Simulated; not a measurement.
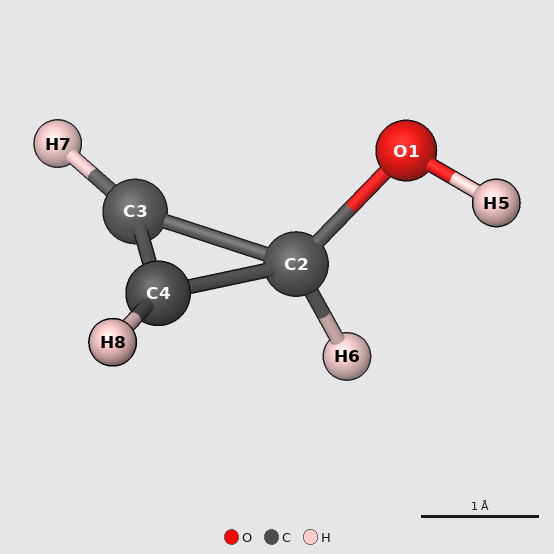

Source: calculation with the program.

The view is orthographic, and the bar gives the scale. The species has charge +1 and is a spin doublet. Geometry: the geometry of the neutral molecule.

Reconstruct the coordinates (Å) as seen: x to the right, y up, z towards the viewer, origin at the mean of the atomic positions.

```xyz
8
C3H4O
O    1.33   0.81   0.11
C    0.39  -0.16  -0.26
C   -0.99   0.29  -0.47
C   -0.80  -0.41   0.60
H    2.10   0.37   0.47
H    0.82  -0.95  -0.87
H   -1.66   0.87  -1.09
H   -1.19  -0.83   1.51
```

The PBE-D4/def2-TZVPP run behind this (8 atoms in its input) took 6 s of wall time on 2 threads of Intel Xeon Platinum 8375C. The host was shared with other jobs. The program was a development build.
